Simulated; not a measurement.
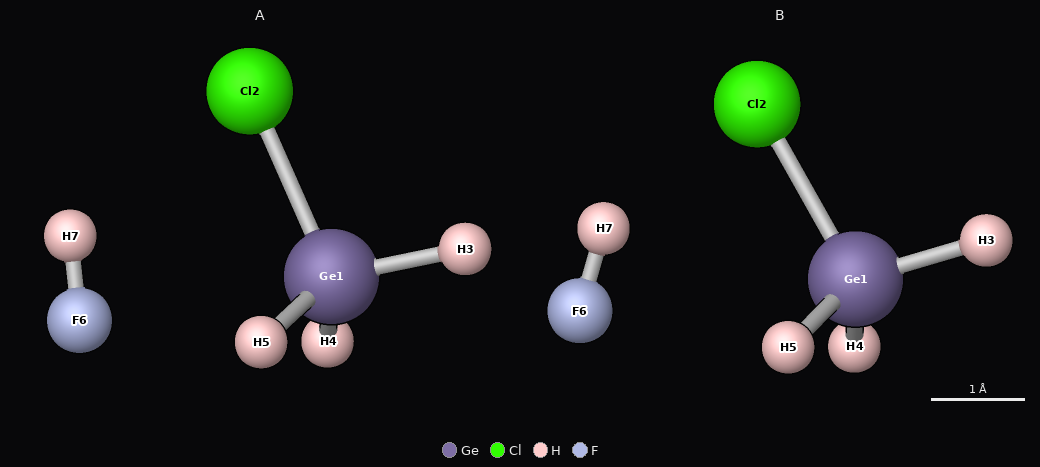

Two geometries of GeH4ClF, drawn at one scale. One is the start of a relaxation, the other its converged end. The picture is a ball-and-stick view, seen at a tilt.

Theory: RKS PBE0/def2-SVP. Set-up: no spin polarisation; force threshold 0.03 eV/Å; at most 50 steps.

Which geometry has the lower energy?

Structure B is the relaxed one. The run prepares an end point of a later path (reaction) calculation, from a guessed geometry. After 4 accepted moves (6 points after the start) the energy has fallen by 1.54 kcal/mol. The largest force component goes from 0.31 to 0.02 eV/Å. The line search rejected the trial steps at points 1, 5 of the run. The atom that moves furthest after the best rigid fit is F6 (0.24 Å). By element the largest moves are F 0.24 Å, Cl 0.20 Å, H 0.17 Å, Ge 0.05 Å. Among the contacts that change: Ge1–Cl2 2.210 → 2.196 Å, F6–H7 0.924 → 0.931 Å. Cost: 13 s on 2 threads of Arm Neoverse V1, on a shared host, peak memory 0.17 GiB.

Limits of the set-up: the start holds two separate molecules, 2.6 Å apart at their closest, whose relative position is a soft coordinate and is computed without a dispersion correction.
